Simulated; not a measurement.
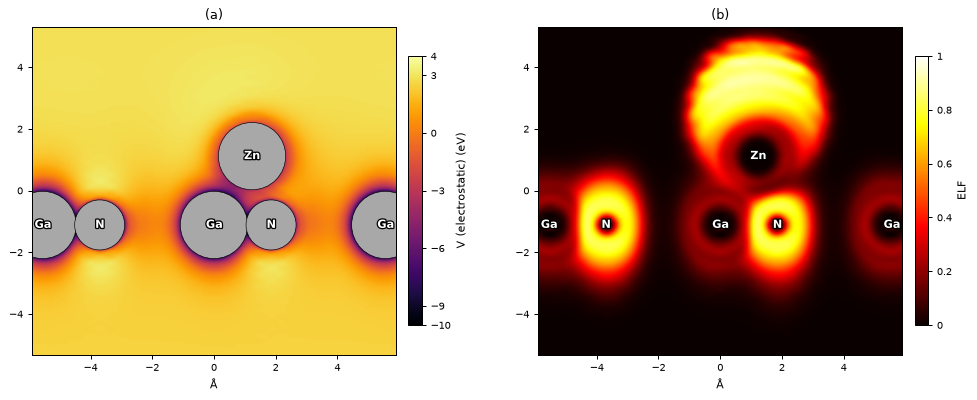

ZnGa$_{4}$N$_{4}$ (slab). (a) electrostatic potential (local pseudopotential plus Hartree) felt by an electron; (b) ELF on the (110) plane of the calculation cell, a cut from vacuum to vacuum. Grey discs cover the atomic cores in the potential map.

A point of a scan over the structure, not its minimum; not relaxed (largest force 1.5 eV/Å); PAW files of the earlier set (soft_1).

All numbers below come from an electronic-structure code, DFT PBE+D3(BJ), scalar-relativistic, plane waves, PAW.

In a PAW calculation such maps are meaningful between the atoms, not at the nuclei.

Interpret the plot.

The plane passes through Ga, N and Zn nuclei. Ga–N (1.85 Å): the ELF peaks at about 0.85 in the valence shell of N, 0.6 Å from its nucleus, and is about 0.50 at the midpoint. Zn–N (2.31 Å): the ELF peaks at about 0.80 in the valence shell of N, 0.6 Å from its nucleus, and drops to about 0.15 between the two atoms; no shared electron pair shows on this line. The ELF also peaks beside N, away from the bonds: lone-pair regions.

Metal or insulator at this level of theory?

It is gapped, with a Kohn–Sham gap of 1.6 eV on the k-point mesh (the band edges may lie off the mesh, which would make the gap smaller).

The PBE+D3(BJ) single point behind this (9 atoms in its input) took 91 s (wall time) on one thread of Arm Neoverse N1, with a peak memory of 0.77 GiB. The command was `dft run input.yaml --threads 1 --pin off --max-ram 3072MiB --backend cpu --events-out ev --progress --plain --runs-dir out`. The host was shared, and the program was a development build.
